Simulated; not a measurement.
**Molecular dynamics of SnH5ClO (part 1 of 3)**

SnH5ClO, computed with RKS PBE/def2-SVP.

It belongs to a series of runs on one base structure; here: dynamics from the highest image of the converged band. Figures and captions count atoms from 1; the log counts them from 0 in places.

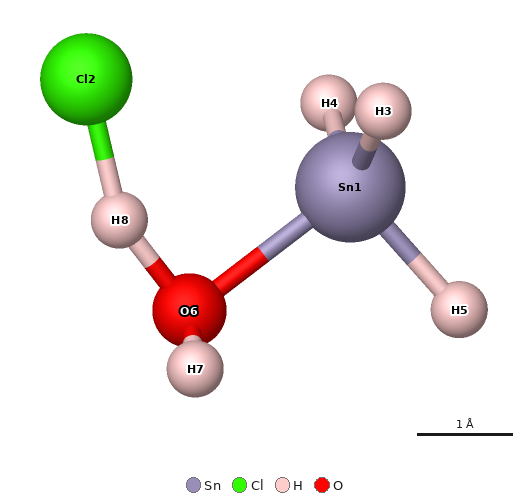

**Figure 1.** The input geometry (ball-and-stick view, seen at a tilt; atoms are numbered from 1 in the order of the input). Sticks mark near contacts. Bond lengths as drawn: Cl–H 1.54 Å, H–O 0.98 to 1.24 Å, H–Sn 1.71 to 1.74 Å and O–Sn 2.14 Å.

Summary

| quantity | value |
| --- | --- |
| outcome | finished |
| mean temperature over the second half | 104 K |
| trajectory | 200 steps, 100 fs |
| ensemble | nve |
| temperature in the input | 100.0 K |
| time step | 0.5 fs |
| potential energy (last step) | −20469.0541 eV |
| mean-field energy (last step) | −20469.0541 eV |
| largest force (length of the vector) (last step) | 1.284 eV/Å |
| hardware | 1 thread of AMD EPYC (Zen 3), 32 GiB of memory available, shared host |
| wall time | 7.5 min |
| peak memory | 0.14 GiB |

So short a trajectory is not equilibrated.

The input
```yaml
crystal:
  periodic: [false, false, false]
  atoms:
    - { symbol: Sn, position_ang: [-0.271761, 0.033266, -0.340611] }
    - { symbol: Cl, position_ang: [-0.380787, 0.788937, 2.643552] }
    - { symbol: H, position_ang: [1.110414, -0.797937, 0.243802] }
    - { symbol: H, position_ang: [-0.249485, 1.729035, -0.552695] }
    - { symbol: H, position_ang: [-0.859285, -0.759699, -1.774141] }
    - { symbol: O, position_ang: [-2.021761, -0.378922, 0.818389] }
    - { symbol: H, position_ang: [-2.178452, -1.337726, 0.939582] }
    - { symbol: H, position_ang: [-1.493084, 0.093349, 1.834022] }
basis:
  gaussian: { orbitals: def2-SVP }
hamiltonian:
  xc: pbe
md:
  timestep: 0.5
  n_steps: 200
  ensemble: nve
  temperature: 100.0
  initial_velocities: maxwell_boltzmann
  seed: 4642
```

Run as:
```bash
dft run input.yaml --threads 1 --pin off --max-ram 2048MiB --backend cpu --events-out ev --progress --plain --runs-dir out
```

Log
```
Engine: dft, x86_64-unknown-linux-gnu
Functional definition: PBE
  parameter kappa = 0.804
  parameter beta = 0.06672455060314922
  exchange = pbe_x(kappa = kappa, mu = beta*pi^2/3)
  correlation = pbe_c(beta = beta)
919 factors; their error is unknown
mean field evaluation 1: about -20464.2096 eV, gradient 5.1e1 eV
mean field evaluation 2: about -20434.0942 eV, gradient 1.3e2 eV
mean field evaluation 4: about -20468.8857 eV, gradient 7.7e0 eV
mean field evaluation 8: about -20469.0489 eV, gradient 2.6e-1 eV
mean field evaluation 16: about -20469.0250 eV, gradient 5.6e-5 eV
mean field -20469.02500228 eV, -752.2227944305 hartree, gradient 5.6e-5 eV, S^2 0.000000; 0 other end points of the search recorded, 0 dependent functions left out
the calculation of the forces begins
reference -20469.02504036 eV, -752.2227958299 hartree; 26, 26 occupied and 57, 57 virtual orbitals, 919 factors
md step     0: t =     0.00 fs  T =   100.0 K  F+E_penalty+E_count = -20469.02500228 eV  E_kin = 0.077556 eV  conserved = -20468.94744629 eV  (25 SCF iters)
these checks for a lower state are left out or cut short: starts, cluster_reference, orbital_swaps, neighbouring_geometries, increment
919 factors; their error is unknown
mean field -20469.02069367 eV, -752.2226360918 hartree, gradient 1.4e-5 eV, S^2 0.000000; 0 other end points of the search recorded, 0 dependent functions left out
the calculation of the forces begins
reference -20469.02073170 eV, -752.2226374893 hartree; 26, 26 occupied and 57, 57 virtual orbitals, 919 factors
md step     1: t =     0.50 fs  T =    94.5 K  F+E_penalty+E_count = -20469.02069367 eV  E_kin = 0.073318 eV  conserved = -20468.94737519 eV  (27 SCF iters)
[... from here on the SCF iterations and repeated set-up lines of each step are left out, up to the last step ...]
md step     2: t =     1.00 fs  T =    80.1 K  F+E_penalty+E_count = -20469.00918965 eV  E_kin = 0.062112 eV  conserved = -20468.94707721 eV  (27 SCF iters)
md step     3: t =     1.50 fs  T =    62.6 K  F+E_penalty+E_count = -20468.99524985 eV  E_kin = 0.048564 eV  conserved = -20468.94668617 eV  (27 SCF iters)
md step     4: t =     2.00 fs  T =    49.6 K  F+E_penalty+E_count = -20468.98493064 eV  E_kin = 0.038500 eV  conserved = -20468.94643031 eV  (27 SCF iters)
md step     5: t =     2.50 fs  T =    46.0 K  F+E_penalty+E_count = -20468.98215192 eV  E_kin = 0.035684 eV  conserved = -20468.94646811 eV  (27 SCF iters)
md step     6: t =     3.00 fs  T =    51.1 K  F+E_penalty+E_count = -20468.98635959 eV  E_kin = 0.039606 eV  conserved = -20468.94675325 eV  (27 SCF iters)
md step     7: t =     3.50 fs  T =    59.5 K  F+E_penalty+E_count = -20468.99319938 eV  E_kin = 0.046120 eV  conserved = -20468.94707942 eV  (27 SCF iters)
md step     8: t =     4.00 fs  T =    64.9 K  F+E_penalty+E_count = -20468.99757170 eV  E_kin = 0.050319 eV  conserved = -20468.94725233 eV  (27 SCF iters)
md step     9: t =     4.50 fs  T =    63.7 K  F+E_penalty+E_count = -20468.99660259 eV  E_kin = 0.049393 eV  conserved = -20468.94720931 eV  (27 SCF iters)
md step    10: t =     5.00 fs  T =    56.4 K  F+E_penalty+E_count = -20468.99071792 eV  E_kin = 0.043707 eV  conserved = -20468.94701080 eV  (27 SCF iters)
md step    11: t =     5.50 fs  T =    46.5 K  F+E_penalty+E_count = -20468.98282741 eV  E_kin = 0.036061 eV  conserved = -20468.94676643 eV  (27 SCF iters)
md step    12: t =     6.00 fs  T =    38.8 K  F+E_penalty+E_count = -20468.97666388 eV  E_kin = 0.030090 eV  conserved = -20468.94657381 eV  (27 SCF iters)
md step    13: t =     6.50 fs  T =    37.0 K  F+E_penalty+E_count = -20468.97522753 eV  E_kin = 0.028733 eV  conserved = -20468.94649421 eV  (27 SCF iters)
md step    14: t =     7.00 fs  T =    42.8 K  F+E_penalty+E_count = -20468.97976966 eV  E_kin = 0.033218 eV  conserved = -20468.94655195 eV  (27 SCF iters)
md step    15: t =     7.50 fs  T =    55.0 K  F+E_penalty+E_count = -20468.98938078 eV  E_kin = 0.042644 eV  conserved = -20468.94673679 eV  (26 SCF iters)
md step    16: t =     8.00 fs  T =    69.8 K  F+E_penalty+E_count = -20469.00115472 eV  E_kin = 0.054150 eV  conserved = -20468.94700471 eV  (27 SCF iters)
md step    17: t =     8.50 fs  T =    82.1 K  F+E_penalty+E_count = -20469.01093210 eV  E_kin = 0.063658 eV  conserved = -20468.94727377 eV  (26 SCF iters)
md step    18: t =     9.00 fs  T =    86.7 K  F+E_penalty+E_count = -20469.01464098 eV  E_kin = 0.067209 eV  conserved = -20468.94743187 eV  (26 SCF iters)
md step    19: t =     9.50 fs  T =    80.8 K  F+E_penalty+E_count = -20469.01004939 eV  E_kin = 0.062672 eV  conserved = -20468.94737695 eV  (26 SCF iters)
md step    20: t =    10.00 fs  T =    66.0 K  F+E_penalty+E_count = -20468.99827102 eV  E_kin = 0.051181 eV  conserved = -20468.94709037 eV  (26 SCF iters)
md step    21: t =    10.50 fs  T =    48.0 K  F+E_penalty+E_count = -20468.98391816 eV  E_kin = 0.037220 eV  conserved = -20468.94669777 eV  (26 SCF iters)
md step    22: t =    11.00 fs  T =    34.4 K  F+E_penalty+E_count = -20468.97309326 eV  E_kin = 0.026665 eV  conserved = -20468.94642809 eV  (27 SCF iters)
md step    23: t =    11.50 fs  T =    30.3 K  F+E_penalty+E_count = -20468.96993781 eV  E_kin = 0.023487 eV  conserved = -20468.94645079 eV  (27 SCF iters)
md step    24: t =    12.00 fs  T =    35.3 K  F+E_penalty+E_count = -20468.97413137 eV  E_kin = 0.027400 eV  conserved = -20468.94673116 eV  (27 SCF iters)
md step    25: t =    12.50 fs  T =    44.3 K  F+E_penalty+E_count = -20468.98139633 eV  E_kin = 0.034332 eV  conserved = -20468.94706467 eV  (27 SCF iters)
md step    26: t =    13.00 fs  T =    50.6 K  F+E_penalty+E_count = -20468.98652420 eV  E_kin = 0.039275 eV  conserved = -20468.94724967 eV  (27 SCF iters)
md step    27: t =    13.50 fs  T =    50.6 K  F+E_penalty+E_count = -20468.98645109 eV  E_kin = 0.039235 eV  conserved = -20468.94721595 eV  (27 SCF iters)
md step    28: t =    14.00 fs  T =    44.4 K  F+E_penalty+E_count = -20468.98144789 eV  E_kin = 0.034427 eV  conserved = -20468.94702131 eV  (27 SCF iters)
md step    29: t =    14.50 fs  T =    35.6 K  F+E_penalty+E_count = -20468.97435132 eV  E_kin = 0.027575 eV  conserved = -20468.94677677 eV  (27 SCF iters)
md step    30: t =    15.00 fs  T =    28.8 K  F+E_penalty+E_count = -20468.96888588 eV  E_kin = 0.022303 eV  conserved = -20468.94658273 eV  (27 SCF iters)
md step    31: t =    15.50 fs  T =    27.8 K  F+E_penalty+E_count = -20468.96806929 eV  E_kin = 0.021567 eV  conserved = -20468.94650218 eV  (27 SCF iters)
md step    32: t =    16.00 fs  T =    34.3 K  F+E_penalty+E_count = -20468.97316828 eV  E_kin = 0.026609 eV  conserved = -20468.94655909 eV  (25 SCF iters)
md step    33: t =    16.50 fs  T =    47.1 K  F+E_penalty+E_count = -20468.98328153 eV  E_kin = 0.036538 eV  conserved = -20468.94674339 eV  (27 SCF iters)
md step    34: t =    17.00 fs  T =    62.5 K  F+E_penalty+E_count = -20468.99550776 eV  E_kin = 0.048498 eV  conserved = -20468.94701017 eV  (27 SCF iters)
md step    35: t =    17.50 fs  T =    75.3 K  F+E_penalty+E_count = -20469.00569976 eV  E_kin = 0.058423 eV  conserved = -20468.94727709 eV  (27 SCF iters)
md step    36: t =    18.00 fs  T =    80.4 K  F+E_penalty+E_count = -20469.00981085 eV  E_kin = 0.062379 eV  conserved = -20468.94743202 eV  (27 SCF iters)
md step    37: t =    18.50 fs  T =    75.1 K  F+E_penalty+E_count = -20469.00564911 eV  E_kin = 0.058276 eV  conserved = -20468.94737281 eV  (27 SCF iters)
md step    38: t =    19.00 fs  T =    61.0 K  F+E_penalty+E_count = -20468.99438580 eV  E_kin = 0.047305 eV  conserved = -20468.94708060 eV  (26 SCF iters)
md step    39: t =    19.50 fs  T =    43.9 K  F+E_penalty+E_count = -20468.98071234 eV  E_kin = 0.034031 eV  conserved = -20468.94668125 eV  (27 SCF iters)
md step    40: t =    20.00 fs  T =    31.5 K  F+E_penalty+E_count = -20468.97082736 eV  E_kin = 0.024422 eV  conserved = -20468.94640558 eV  (27 SCF iters)
md step    41: t =    20.50 fs  T =    29.0 K  F+E_penalty+E_count = -20468.96895560 eV  E_kin = 0.022529 eV  conserved = -20468.94642654 eV  (27 SCF iters)
md step    42: t =    21.00 fs  T =    36.2 K  F+E_penalty+E_count = -20468.97479487 eV  E_kin = 0.028083 eV  conserved = -20468.94671211 eV  (27 SCF iters)
md step    43: t =    21.50 fs  T =    47.6 K  F+E_penalty+E_count = -20468.98398123 eV  E_kin = 0.036924 eV  conserved = -20468.94705712 eV  (27 SCF iters)
md step    44: t =    22.00 fs  T =    56.6 K  F+E_penalty+E_count = -20468.99112371 eV  E_kin = 0.043867 eV  conserved = -20468.94725631 eV  (27 SCF iters)
md step    45: t =    22.50 fs  T =    58.9 K  F+E_penalty+E_count = -20468.99293351 eV  E_kin = 0.045698 eV  conserved = -20468.94723527 eV  (27 SCF iters)
md step    46: t =    23.00 fs  T =    54.7 K  F+E_penalty+E_count = -20468.98948064 eV  E_kin = 0.042432 eV  conserved = -20468.94704849 eV  (27 SCF iters)
md step    47: t =    23.50 fs  T =    47.3 K  F+E_penalty+E_count = -20468.98347556 eV  E_kin = 0.036670 eV  conserved = -20468.94680552 eV  (26 SCF iters)
md step    48: t =    24.00 fs  T =    41.3 K  F+E_penalty+E_count = -20468.97861469 eV  E_kin = 0.032008 eV  conserved = -20468.94660699 eV  (27 SCF iters)
md step    49: t =    24.50 fs  T =    40.6 K  F+E_penalty+E_count = -20468.97798374 eV  E_kin = 0.031467 eV  conserved = -20468.94651707 eV  (26 SCF iters)
md step    50: t =    25.00 fs  T =    47.0 K  F+E_penalty+E_count = -20468.98299315 eV  E_kin = 0.036431 eV  conserved = -20468.94656222 eV  (27 SCF iters)
md step    51: t =    25.50 fs  T =    59.6 K  F+E_penalty+E_count = -20468.99292536 eV  E_kin = 0.046190 eV  conserved = -20468.94673495 eV  (27 SCF iters)
md step    52: t =    26.00 fs  T =    74.9 K  F+E_penalty+E_count = -20469.00506055 eV  E_kin = 0.058067 eV  conserved = -20468.94699319 eV  (27 SCF iters)
md step    53: t =    26.50 fs  T =    87.8 K  F+E_penalty+E_count = -20469.01538610 eV  E_kin = 0.068129 eV  conserved = -20468.94725704 eV  (27 SCF iters)
md step    54: t =    27.00 fs  T =    93.5 K  F+E_penalty+E_count = -20469.01990550 eV  E_kin = 0.072490 eV  conserved = -20468.94741556 eV  (27 SCF iters)
md step    55: t =    27.50 fs  T =    89.0 K  F+E_penalty+E_count = -20469.01637515 eV  E_kin = 0.069009 eV  conserved = -20468.94736582 eV  (27 SCF iters)
md step    56: t =    28.00 fs  T =    75.7 K  F+E_penalty+E_count = -20469.00582931 eV  E_kin = 0.058745 eV  conserved = -20468.94708471 eV  (27 SCF iters)
md step    57: t =    28.50 fs  T =    59.4 K  F+E_penalty+E_count = -20468.99279763 eV  E_kin = 0.046105 eV  conserved = -20468.94669303 eV  (26 SCF iters)
md step    58: t =    29.00 fs  T =    47.6 K  F+E_penalty+E_count = -20468.98336969 eV  E_kin = 0.036951 eV  conserved = -20468.94641849 eV  (26 SCF iters)
md step    59: t =    29.50 fs  T =    45.5 K  F+E_penalty+E_count = -20468.98175842 eV  E_kin = 0.035323 eV  conserved = -20468.94643587 eV  (27 SCF iters)
md step    60: t =    30.00 fs  T =    52.9 K  F+E_penalty+E_count = -20468.98772068 eV  E_kin = 0.041003 eV  conserved = -20468.94671784 eV  (27 SCF iters)
md step    61: t =    30.50 fs  T =    64.3 K  F+E_penalty+E_count = -20468.99695372 eV  E_kin = 0.049892 eV  conserved = -20468.94706212 eV  (27 SCF iters)
md step    62: t =    31.00 fs  T =    73.3 K  F+E_penalty+E_count = -20469.00408620 eV  E_kin = 0.056823 eV  conserved = -20468.94726285 eV  (27 SCF iters)
md step    63: t =    31.50 fs  T =    75.5 K  F+E_penalty+E_count = -20469.00581477 eV  E_kin = 0.058572 eV  conserved = -20468.94724318 eV  (27 SCF iters)
md step    64: t =    32.00 fs  T =    71.1 K  F+E_penalty+E_count = -20469.00219224 eV  E_kin = 0.055136 eV  conserved = -20468.94705667 eV  (27 SCF iters)
md step    65: t =    32.50 fs  T =    63.3 K  F+E_penalty+E_count = -20468.99592619 eV  E_kin = 0.049113 eV  conserved = -20468.94681335 eV  (27 SCF iters)
md step    66: t =    33.00 fs  T =    56.9 K  F+E_penalty+E_count = -20468.99072045 eV  E_kin = 0.044106 eV  conserved = -20468.94661464 eV  (27 SCF iters)
md step    67: t =    33.50 fs  T =    55.6 K  F+E_penalty+E_count = -20468.98966728 eV  E_kin = 0.043142 eV  conserved = -20468.94652527 eV  (27 SCF iters)
md step    68: t =    34.00 fs  T =    61.4 K  F+E_penalty+E_count = -20468.99417638 eV  E_kin = 0.047606 eV  conserved = -20468.94657081 eV  (27 SCF iters)
md step    69: t =    34.50 fs  T =    73.2 K  F+E_penalty+E_count = -20469.00352803 eV  E_kin = 0.056785 eV  conserved = -20468.94674325 eV  (27 SCF iters)
md step    70: t =    35.00 fs  T =    87.7 K  F+E_penalty+E_count = -20469.01500712 eV  E_kin = 0.068007 eV  conserved = -20468.94700006 eV  (26 SCF iters)
md step    71: t =    35.50 fs  T =    99.7 K  F+E_penalty+E_count = -20469.02461856 eV  E_kin = 0.077357 eV  conserved = -20468.94726147 eV  (26 SCF iters)
md step    72: t =    36.00 fs  T =   104.4 K  F+E_penalty+E_count = -20469.02839343 eV  E_kin = 0.080976 eV  conserved = -20468.94741721 eV  (26 SCF iters)
md step    73: t =    36.50 fs  T =    99.0 K  F+E_penalty+E_count = -20469.02411704 eV  E_kin = 0.076753 eV  conserved = -20468.94736447 eV  (26 SCF iters)
md step    74: t =    37.00 fs  T =    84.8 K  F+E_penalty+E_count = -20469.01285232 eV  E_kin = 0.065773 eV  conserved = -20468.94707977 eV  (26 SCF iters)
md step    75: t =    37.50 fs  T =    67.7 K  F+E_penalty+E_count = -20468.99916997 eV  E_kin = 0.052488 eV  conserved = -20468.94668236 eV  (26 SCF iters)
md step    76: t =    38.00 fs  T =    55.2 K  F+E_penalty+E_count = -20468.98923357 eV  E_kin = 0.042833 eV  conserved = -20468.94640060 eV  (27 SCF iters)
md step    77: t =    38.50 fs  T =    52.8 K  F+E_penalty+E_count = -20468.98735410 eV  E_kin = 0.040941 eV  conserved = -20468.94641303 eV  (27 SCF iters)
md step    78: t =    39.00 fs  T =    60.2 K  F+E_penalty+E_count = -20468.99335518 eV  E_kin = 0.046658 eV  conserved = -20468.94669694 eV  (26 SCF iters)
md step    79: t =    39.50 fs  T =    72.0 K  F+E_penalty+E_count = -20469.00290262 eV  E_kin = 0.055851 eV  conserved = -20468.94705113 eV  (27 SCF iters)
md step    80: t =    40.00 fs  T =    81.5 K  F+E_penalty+E_count = -20469.01047826 eV  E_kin = 0.063212 eV  conserved = -20468.94726604 eV  (27 SCF iters)
md step    81: t =    40.50 fs  T =    84.2 K  F+E_penalty+E_count = -20469.01256826 eV  E_kin = 0.065309 eV  conserved = -20468.94725922 eV  (27 SCF iters)
md step    82: t =    41.00 fs  T =    79.9 K  F+E_penalty+E_count = -20469.00903375 eV  E_kin = 0.061954 eV  conserved = -20468.94707987 eV  (27 SCF iters)
md step    83: t =    41.50 fs  T =    71.7 K  F+E_penalty+E_count = -20469.00247568 eV  E_kin = 0.055639 eV  conserved = -20468.94683625 eV  (27 SCF iters)
md step    84: t =    42.00 fs  T =    64.4 K  F+E_penalty+E_count = -20468.99660452 eV  E_kin = 0.049974 eV  conserved = -20468.94663033 eV  (27 SCF iters)
md step    85: t =    42.50 fs  T =    62.0 K  F+E_penalty+E_count = -20468.99462536 eV  E_kin = 0.048097 eV  conserved = -20468.94652858 eV  (26 SCF iters)
```
